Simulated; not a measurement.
## Single-point calculation of AlN

System: AlN (4 atoms in the cell).
Method: DFT r2SCAN, scalar-relativistic, plane waves, PAW, spin-polarised.

The structure was made by swapping elements on the sites of another compound; it need not be a known phase. It belongs to a series of runs on one base structure; here: CrB type (Cmcm, No. 63). Figures and captions count atoms from 1; the log counts them from 0 in places.

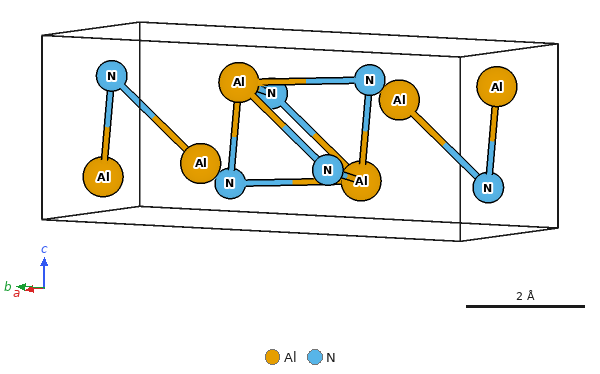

*The input geometry (ball-and-stick view of the cell 2 times as large as that of the calculation, set on its symmetry axes, seen at an oblique angle).*

## The input
```yaml
crystal:
  lattice:
    - [1.5906032344, -4.1968281287, 0.0]
    - [1.5906032344, 4.1968281287, 0.0]
    - [0.0, 0.0, 3.1597118306]
  atoms:
    - { symbol: Al, position: [0.854, 0.146, 0.75] }
    - { symbol: Al, position: [0.146, 0.854, 0.25] }
    - { symbol: "N", position: [0.55, 0.45, 0.75], spin: 1.0 }
    - { symbol: "N", position: [0.45, 0.55, 0.25], spin: 1.0 }
basis:
  ecutwfc: 500
kpoints:
  mp_grid: { grid: [6, 6, 6] }
hamiltonian:
  xc: r2scan
scf:
  occupations: { method: gaussian, width: 0.1 }
  lower_state_search: "off"
output:
  forces: true
  stress: true
  eigenvalues: true
  populations: true
magnetization:
  spin_polarized: true
```

Launched with:
```bash
dft run input.yaml --threads 1 --pin off --max-ram 3072MiB --backend cpu --events-out ev --progress --plain --runs-dir out
```

## Log
```
Engine: dft, aarch64-unknown-linux-gnu
Pseudopotentials: kind: paw
Pseudopotential: Al, paw, valence charge 3, recommended cutoff 500 eV (meta_gga), Al.paw
Pseudopotential: N, paw, valence charge 5, recommended cutoff 500 eV (meta_gga), N.paw
Functional definition: r2SCAN
  parameter k0 = 0.174
  parameter k1 = 0.065
  parameter a1 = 4.9479
  exchange = r2scan_x(k0 = k0, k1 = k1, a1 = a1)
  correlation = r2scan_c
Crystal: 4 atoms, lattice volume = 42.185 Å³
Basis set: ecut = 500 eV, 1053 PW (Γ), exchange–correlation on 144×144×96 points (64 copies of the dense FFT grid, shifted against one another)
Bands: 13, of which v1, the nominal top of the filled ones, is band 8 counted from 1 (7 counted from 0)
Symmetry: 8 space group operations
Space group: Cmcm (ITA 63), of the structure as read, at distance tolerance 3.5e-5 Å
Magnetic group: BNS 63.457 (UNI 555), of the structure as read, at distance tolerance 3.5e-5 Å
k-points: 52 of 216
Non-local potential: Al, projectors of the file, l = 0: 2, l = 1: 2, l = 2: 1
Non-local potential: N, projectors of the file, l = 0: 2, l = 1: 2, l = 2: 1
PAW form: soft (Blöchl's): semilocal exchange-correlation on the pseudo side does not see the compensation charge
PAW frozen core: Al, regenerated for the run's functional (the file was generated under x = pbe(κ = 0.804, μ = 0.2195149727645171), c = pbe(β = 0.06672455060314922))
PAW frozen core: N, regenerated for the run's functional (the file was generated under x = pbe(κ = 0.804, μ = 0.2195149727645171), c = pbe(β = 0.06672455060314922))
PAW one-centre angular grid: Al, 302 points (default); XC on 160 Gauss nodes
PAW one-centre angular grid: N, 302 points (default); XC on 160 Gauss nodes
Initial density: superposition of atomic densities (chi_scale 0.1, normalization cell, long waves kept (reshape's long-wave potential 0.06 eV rms))
Starting moments: Σ|m| = 2 μB on 2 of 4 sites
Initial wavefunctions: pseudopotential atomic-orbital guess
Functional: x = r2scan, c = r2scan; τ floored in thin density (d = 2e-4 eV/Å³)
SCF iter   1: F=-1845.033754 eV  HF=-1844.936183 eV  |F-HF|=9.76e-2  |Δ(HF+E_count)|=         —  Δρ=4.74e-2 (↑4.18e-2 ↓4.74e-2)  dr2=1.23e0  dr2_τ=3.23e-2  dr2_m=4.67e-1  M=0.581 μB ∫|m|=0.699 μB  β_m=0.30  ethr=3.10e-3  ⟨swp⟩=5.2  Hψ=8139  notcnv=0
preconditioner: auto → none  [metal: Δε(μ)=0.017 eV  Ē_g=11.959 eV  σ=0.100 eV  W_gap=0.09  n_scr=8 (ndim 8)  ℏωp=22.9 eV  f_vac=0.000  D(μ)=1.43/eV (n_scr^D=8)  sad-step TF]
SCF iter   2: F=-1845.161523 eV  HF=-1845.147172 eV  |F-HF|=1.44e-2  |Δ(HF+E_count)|=   2.11e-1  Δρ=3.77e-2 (↑3.35e-2 ↓3.77e-2)  dr2=8.00e-1  dr2_τ=3.71e-3  dr2_m=3.05e-1  M=0.479 μB ∫|m|=0.578 μB  β_m=0.30  ethr=3.10e-3  ⟨swp⟩=2.0  Hψ=3036  notcnv=0  defer=64  κ⁻¹=1.0e0(r=1)
SCF iter   3: F=-1845.308946 eV  HF=-1845.164635 eV  |F-HF|=1.44e-1  |Δ(HF+E_count)|=   1.75e-2  Δρ=2.67e-2 (↑2.67e-2 ↓1.94e-2)  dr2=5.56e-2  dr2_τ=4.01e-3  dr2_m=1.85e-1  M=0.382 μB ∫|m|=0.490 μB  β_m=0.30  ethr=3.10e-3  ⟨swp⟩=2.0  Hψ=2873  notcnv=0  defer=64  κ⁻¹=6.4e-4(r=2)
SCF iter   4: F=-1845.339784 eV  HF=-1845.255875 eV  |F-HF|=8.39e-2  |Δ(HF+E_count)|=   9.12e-2  Δρ=1.88e-2 (↑1.58e-2 ↓1.88e-2)  dr2=2.11e-2  dr2_τ=1.44e-3  dr2_m=1.13e-1  M=0.330 μB ∫|m|=0.431 μB  β_m=0.30  ethr=3.47e-4  ⟨swp⟩=2.8  Hψ=3580  notcnv=0  defer=63  κ⁻¹=6.2e-4(r=3)
SCF iter   5: F=-1845.358695 eV  HF=-1845.303456 eV  |F-HF|=5.52e-2  |Δ(HF+E_count)|=   4.76e-2  Δρ=1.49e-2 (↑1.29e-2 ↓1.49e-2)  dr2=7.41e-3  dr2_τ=7.99e-4  dr2_m=7.39e-2  M=0.282 μB ∫|m|=0.376 μB  β_m=0.30  ethr=1.32e-4  ⟨swp⟩=1.6  Hψ=2130  notcnv=0  defer=62  κ⁻¹=5.0e-4(r=4)
SCF iter   6: F=-1845.371562 eV  HF=-1845.333754 eV  |F-HF|=3.78e-2  |Δ(HF+E_count)|=   3.03e-2  Δρ=1.15e-2 (↑1.13e-2 ↓1.15e-2)  dr2=2.64e-4  dr2_τ=6.16e-4  dr2_m=5.02e-2  M=0.241 μB ∫|m|=0.326 μB  β_m=0.30  ethr=4.63e-5  ⟨swp⟩=1.6  Hψ=2088  notcnv=0  defer=62  κ⁻¹=7.7e-5(r=5)
SCF iter   7: F=-1845.378996 eV  HF=-1845.353878 eV  |F-HF|=2.51e-2  |Δ(HF+E_count)|=   2.01e-2  Δρ=9.60e-3 (↑9.60e-3 ↓9.40e-3)  dr2=7.65e-5  dr2_τ=4.48e-4  dr2_m=3.49e-2  M=0.204 μB ∫|m|=0.281 μB  β_m=0.30  ethr=1.65e-6  ⟨swp⟩=2.1  Hψ=2616  notcnv=0  defer=62  κ⁻¹=5.6e-6(r=6)
SCF iter   8: F=-1845.384535 eV  HF=-1845.367265 eV  |F-HF|=1.73e-2  |Δ(HF+E_count)|=   1.34e-2  Δρ=8.03e-3 (↑7.94e-3 ↓8.03e-3)  dr2=3.85e-5  dr2_τ=3.40e-4  dr2_m=2.46e-2  M=0.170 μB ∫|m|=0.241 μB  β_m=0.51  ethr=4.78e-7  ⟨swp⟩=2.9  Hψ=2447  notcnv=0  defer=62
Mixer restart at iter 8: flushing history
spin-set hold released at iteration 8 (site moments contracting): the magnetisation degrees of freedom join the quasi-Newton model from the next iteration; the mixer history was flushed
SCF iter   9: F=-1845.390553 eV  HF=-1845.381609 eV  |F-HF|=8.94e-3  |Δ(HF+E_count)|=   1.43e-2  Δρ=5.80e-3 (↑5.75e-3 ↓5.80e-3)  dr2=1.00e-4  dr2_τ=2.96e-4  dr2_m=1.28e-2  M=0.127 μB ∫|m|=0.189 μB  β_m=0.30  ethr=2.41e-7  ⟨swp⟩=3.2  Hψ=2893  notcnv=0  defer=62  κ⁻¹=1.0e0(r=1)
SCF iter  10: F=-1845.398141 eV  HF=-1845.395747 eV  |F-HF|=2.39e-3  |Δ(HF+E_count)|=   1.41e-2  Δρ=1.26e-3 (↑9.48e-4 ↓1.26e-3)  dr2=1.10e-4  dr2_τ=7.66e-6  dr2_m=4.44e-4  M=0.034 μB ∫|m|=0.065 μB  β_m=0.30  ethr=2.41e-7  ⟨swp⟩=3.2  Hψ=3145  notcnv=0  defer=62  κ⁻¹=8.1e-3(r=2)
SCF iter  11: F=-1845.398516 eV  HF=-1845.397052 eV  |F-HF|=1.46e-3  |Δ(HF+E_count)|=   1.30e-3  Δρ=9.79e-4 (↑8.37e-4 ↓9.79e-4)  dr2=1.78e-5  dr2_τ=7.89e-6  dr2_m=3.07e-4  M=0.031 μB ∫|m|=0.058 μB  β_m=0.30  ethr=2.41e-7  ⟨swp⟩=2.0  Hψ=2404  notcnv=0  defer=59  κ⁻¹=4.6e-3(r=3)
SCF iter  12: F=-1845.399064 eV  HF=-1845.398695 eV  |F-HF|=3.69e-4  |Δ(HF+E_count)|=   1.64e-3  Δρ=5.80e-4 (↑5.80e-4 ↓5.75e-4)  dr2=4.00e-6  dr2_τ=4.98e-6  dr2_m=1.28e-4  M=0.021 μB ∫|m|=0.037 μB  β_m=0.96  ethr=1.11e-7  ⟨swp⟩=3.5  Hψ=2888  notcnv=0  defer=59  κ⁻¹=1.1e-3(r=4)
SCF iter  13: F=-1845.399375 eV  HF=-1845.399365 eV  |F-HF|=9.89e-6  |Δ(HF+E_count)|=   6.69e-4  Δρ=2.19e-4 (↑2.19e-4 ↓9.26e-5)  dr2=5.09e-6  dr2_τ=1.07e-7  dr2_m=8.17e-6  M=0.004 μB ∫|m|=0.007 μB  β_m=0.35  ethr=2.50e-8  ⟨swp⟩=3.0  Hψ=3017  notcnv=0  defer=59  κ⁻¹=5.0e-4(r=5)
SCF iter  14: F=-1845.399393 eV  HF=-1845.399382 eV  |F-HF|=1.02e-5  |Δ(HF+E_count)|=   1.78e-5  Δρ=9.32e-5 (↑9.32e-5 ↓5.18e-5)  dr2=1.29e-6  dr2_τ=7.77e-8  dr2_m=1.35e-6  M=0.001 μB ∫|m|=0.003 μB  β_m=0.62  ethr=2.50e-8  ⟨swp⟩=2.4  Hψ=2326  notcnv=0  defer=60  κ⁻¹=6.3e-5(r=6)
SCF iter  15: F=-1845.399397 eV  HF=-1845.399392 eV  |F-HF|=4.89e-6  |Δ(HF+E_count)|=   9.31e-6  Δρ=3.86e-5 (↑3.86e-5 ↓2.90e-5)  dr2=1.74e-7  dr2_τ=8.56e-9  dr2_m=3.03e-7  M=0.001 μB ∫|m|=0.002 μB  β_m=0.57  ethr=8.05e-9  ⟨swp⟩=2.0  Hψ=2129  notcnv=0  defer=61  κ⁻¹=1.6e-5(r=7)
SCF iter  16: F=-1845.399398 eV  HF=-1845.399397 eV  |F-HF|=4.94e-7  |Δ(HF+E_count)|=   5.70e-6  Δρ=8.01e-6 (↑8.01e-6 ↓5.59e-6)  dr2=7.39e-9  dr2_τ=2.62e-10  dr2_m=1.49e-8  M=0.000 μB ∫|m|=0.000 μB  β_m=0.69  ethr=6.25e-10  ⟨swp⟩=8.1  Hψ=7538  notcnv=0  κ⁻¹=7.2e-7(r=8)
iter 17 did not close the SCF: its close was put off for a magnetic moment that had not settled (scf_convergence_deferred on its scf_iter line)
SCF iter  17: F=-1845.399398 eV  HF=-1845.399398 eV  |F-HF|=1.14e-7  |Δ(HF+E_count)|=   4.43e-7  Δρ=3.22e-6 (↑3.22e-6 ↓3.12e-6)  dr2=1.13e-9  dr2_τ=4.23e-11  dr2_m=3.42e-9  M=0.000 μB ∫|m|=0.000 μB  β_m=0.70  ethr=4.62e-11  ⟨swp⟩=4.5  Hψ=4665  notcnv=0  κ⁻¹=2.5e-7(r=8)
iter 18 did not close the SCF: its close was put off for a magnetic moment that had not settled (scf_convergence_deferred on its scf_iter line)
SCF iter  18: F=-1845.399398 eV  HF=-1845.399398 eV  |F-HF|=1.33e-8  |Δ(HF+E_count)|=   1.20e-7  Δρ=1.15e-6 (↑8.56e-7 ↓1.15e-6)  dr2=1.87e-10  dr2_τ=7.11e-12  dr2_m=3.31e-10  M=0.000 μB ∫|m|=0.000 μB  β_m=0.83  ethr=7.09e-12  ⟨swp⟩=1.2  Hψ=4759  notcnv=0  κ⁻¹=1.1e-6(r=8)
SCF iter  19: F=-1845.399398 eV  HF=-1845.399398 eV  |F-HF|=1.03e-9  |Δ(HF+E_count)|=   1.45e-8  Δρ=1.85e-7 (↑1.85e-7 ↓1.65e-7)  dr2=6.94e-12  dr2_τ=3.59e-13  dr2_m=9.27e-12  M=0.000 μB ∫|m|=0.000 μB  ethr=1.17e-12  ⟨swp⟩=1.1  Hψ=4541  notcnv=0
WARN: the starting moments were not kept: the SCF closed with an absolute magnetisation of 9.6e-6 μB, where they sum to 2 μB in size (2 sites). That is at most 0.1 of that sum. Measured as dr2_m measures the in/out step, that magnetisation stands 2.5e-11 eV from none, at or under the dr2_threshold of 1.0e-7 eV: it is no larger than a step whose dr2_m would equal this threshold. The system may hold no moment; this SCF shows only that its start led to no more than that. To try another start: raise the starting moments (crystal.atoms[].spin, magnetization.per_species, magnetization.initial_magnetization, or on a non-collinear deck that types none of these the spinor_matrix: blocks that start its atoms; where the total moment is fixed, keep their sum and leave initial_magnetization as it is; typed ones take the place of any that the run laid by itself, positive ones on a crystal's lanthanoids without a Hubbard term where scf.initial_density.shell_occupations: [] is typed) or, if the notice of its spin-set hold's release reads "site moments contracting" or "site moments show no strong build", lengthen the hold (scf.mixing.spin_hold: { on: { confirm: 4 } }). Each may lead to a state that holds a moment. A second SCF, from the converged charge density, with the starting moments and any scf.initial_density.shell_occupations laid on it anew, would have followed, and was not run: the deck does not ask for one (magnetization.retry_lost_moments is false, the default). To let it run, set magnetization.retry_lost_moments: true and run the deck again, where that key's refused combinations let it; where memory then withholds it, that run's warning says so.
SCF 1 converged in 19 iterations: F = -1845.399398 eV  dr2 = 6.94e-12
  greatest PAW one-centre occupation: 0.851 electrons in one spin orbital (limit 2), on the N atom at site 3 (counted from 0), in its partial waves of l = 0
```

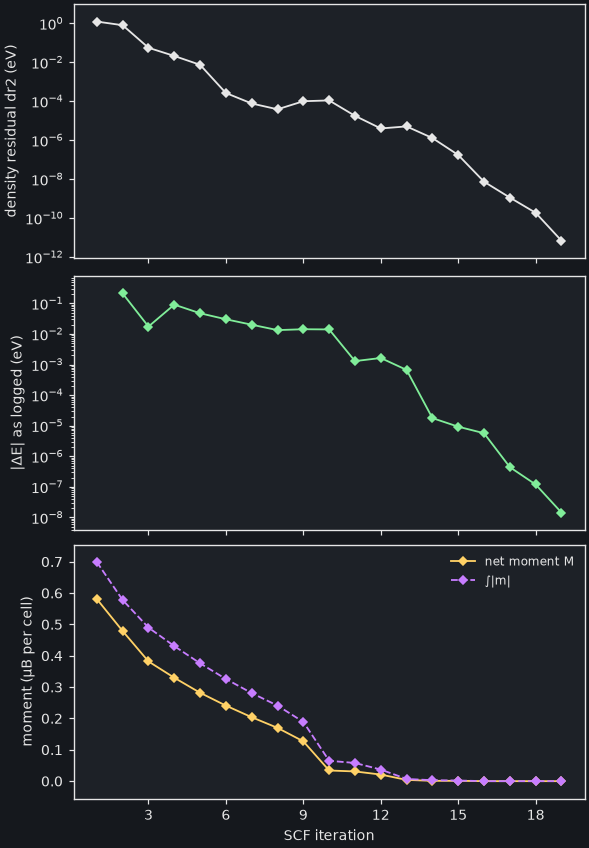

*Convergence of the self-consistent field: density residual dr2, size of the energy change and magnetic moment against the SCF iteration.*

The residual comes down, with one marked jump up, by a factor of about 2.5, at step 9. The net moment goes from 0.6 to 0.0 μB per cell, and ∫|m| falls to zero.

```
this state was not tested for a lower state beside it, because the mixer in use, unlike msr1, does not test its closes by its own steps (another_mixer; see scf.mixing.algorithm and scf.lower_state_search)
SCF converged after 19 iterations
Magnetization: 0.0000 μB (8.0000 up, 8.0000 down)
Absolute magnetization: 0.0000 μB (∫|ρ↑−ρ↓|, with the PAW one-centre terms)
Spin contamination: 0.0000 ħ² per cell (⟨S²⟩ above its minimum at these occupations)
Per-site moments (μB) at R_I (Å): [(7.31085075399254e-7, 0.94394556943829), (7.310850754139047e-7, 0.94394556943829), (-1.1070914436305944e-7, 0.7379577001793879), (-1.1070914430776013e-7, 0.7379577001793879)]
Free energy (F): -1845.399398 eV
Harris-Foulkes:  -1845.399398 eV  (|F-HF|=1.03e-9)
Internal energy: -1845.393993 eV  (E = F + TS)
E sigma→0 (E₀):  -1845.396695 eV
Entropy (-TS):   -0.005405 eV (-1.351 meV/atom)
Fermi energy:    10.469030 eV
--- Per-component energies (eV) ---
  E_band       = 36.063288
  E_kinetic    = 303.221308
  E_local      = -470.121915  (includes V_loc(G=0)·N_el)
  E_nonlocal   = 110.854822
  E_hartree    = 176.843989
  E_xc         = -192.326232
  E_vxc        = -233.183262  (∫ρ·V_xc dr)
  E_paw        = -1200.560044  (= ΣΔE_a)
  E_vpaw       = -41.949565  (= ΣTr[D̂ρ^β])
  E_aug_tail   = 0.000029  (compensation charges beyond the density's cutoff)
  E_vtau       = 13.553901  (kinetic-family band-sum trace: ∫τ·v_τ [+ j·A + Jᵃ·Aᵃ] dr)
  E_ewald      = -573.126604
  E_core_change = -0.179345  (= ΣΔE_core)
  E_smearing   = -0.005405  (= −TS)
  E_closure    = -0.000000  (closes the sum)
  Σ components = -1845.399398   (vs F -1845.399398, Δ=0.00e0)
--- Forces (eV/Å), atoms counted from 1 ---
  atom   1  Al     0.00000000     0.02922893     0.00000000
  atom   2  Al     0.00000000    -0.02922893     0.00000000
  atom   3  N      0.00000000    -0.92861876     0.00000000
  atom   4  N      0.00000000     0.92861876     0.00000000
  max |Σ_I F_I| component: 0.00e0 eV/Å
--- Stress (GPa, compression-positive) ---
      -28.729882       0.000000       0.000000
        0.000000      15.054149       0.000000
        0.000000       0.000000      20.002113
  P = ⅓ Tr σ = 2.1088 GPa (21.088 kbar)
--- Band table (eV; the first three rows and the last of 104) ---
  k-point 0 ↑: bands = ["-10.5588", "-2.3062", "1.9264", "2.3408", "4.0766", "5.1072", "9.2091", "9.2669", "11.6444", "12.7985", "14.6025", "15.6700", "15.9238"]
  k-point 1 ↑: bands = ["-10.2110", "-3.2124", "1.6014", "2.2977", "4.3795", "7.3930", "8.2304", "8.9563", "11.1501", "12.3308", "14.2045", "14.9180", "15.5833"]
  k-point 2 ↑: bands = ["-9.1807", "-5.3621", "1.9887", "3.2735", "5.2511", "6.2123", "7.9607", "8.4941", "11.4362", "11.9609", "15.3416", "15.4802", "15.9392"]
  k-point 51 ↓: bands = ["-7.3603", "-7.3603", "1.3261", "1.3261", "6.4642", "6.4642", "10.4930", "10.4930", "12.0869", "12.0869", "13.0697", "13.0697", "19.0997"]
--- Löwdin populations: 4 sites ---
  site symbol       q [e]    m [muB]
     0     Al      2.3200     0.0000
     1     Al      2.3200     0.0000
     2      N      5.5734     0.0000
     3      N      5.5734     0.0000
  spilling = 0.013323 (of n_electrons = 16.000000)
```

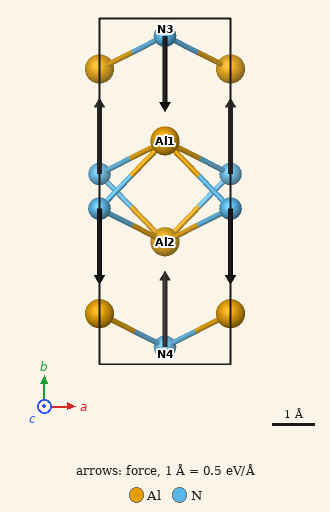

*Forces on the atoms as black arrows (ball-and-stick view of the cell 2 times as large as that of the calculation, set on its symmetry axes, along the c axis; atoms are numbered from 1 in the order of the input); the smallest are left out.*

The largest act on N3, N4 (0.93 eV/Å). The geometry is not a stationary point of this energy.

## Results in brief

| quantity | value |
| --- | --- |
| outcome | converged |
| space group (tolerance 0.01 Å) | Cmcm (63) |
| electrons treated | 16 |
| free energy | −1845.3994 eV |
| Fermi energy | 10.469 eV |
| gap on the k-point mesh | none (metallic) |
| net moment of the cell | 0.00 μB |
| integrated absolute moment | 0.00 μB |
| pressure | 2.11 GPa |
| largest force (length of the vector) | 0.929 eV/Å |
| hardware | 1 thread of Arm Neoverse V2, 24 GiB of memory available, shared host |
| wall time | 23 s |
| peak memory | 0.47 GiB |

## Notes

The electronic state found may not be the lowest one. The program warns: some starting moments were not kept; the state was not tested for a lower one.
